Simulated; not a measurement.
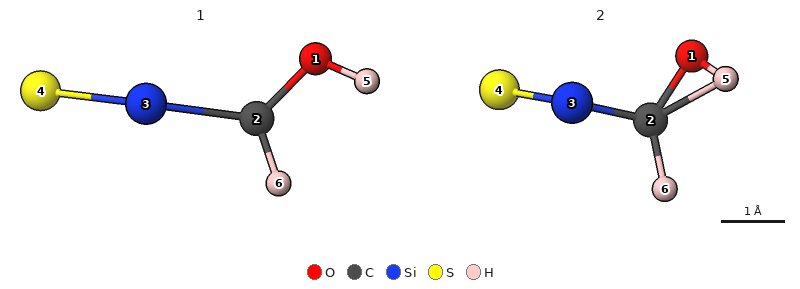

Two geometries of CH2OSSi, drawn at one scale. One is the start of a relaxation, the other its converged end. The picture is a ball-and-stick view, seen face on.

These are results of an electronic-structure code, RKS PBE-D4/def2-SVP, not measurements. Set-up: force threshold 0.03 eV/Å; at most 250 steps.

> Which of the two is the end point?

Structure 1 is the relaxed one. The energy falls by 1592.2 kJ/mol in 11 accepted moves (12 points after the start). The largest force component goes from 40 to 0.026 eV/Å. The line search rejected the trial step at point 6 of the run, counted from 0. S4 moves most after the best rigid fit: 0.95 Å. Largest moves by element: S 0.95 Å, H 0.66 Å, Si 0.42 Å, O 0.39 Å, C 0.11 Å. Near-neighbour distances that change, for instance: C2–S4 2.490 → 3.526 Å, O1–Si3 2.108 → 2.826 Å, Si3–S4 1.488 → 1.981 Å, C2–H5 1.454 → 1.926 Å. Among the angles between lasting bonds that change: C2–O1–H5 90.8° → 111.1°, O1–C2–H6 133.5° → 115.2°, O1–C2–Si3 107.5° → 123.7°. The run took 18 s on 2 threads of Arm Neoverse V2, on a shared host.
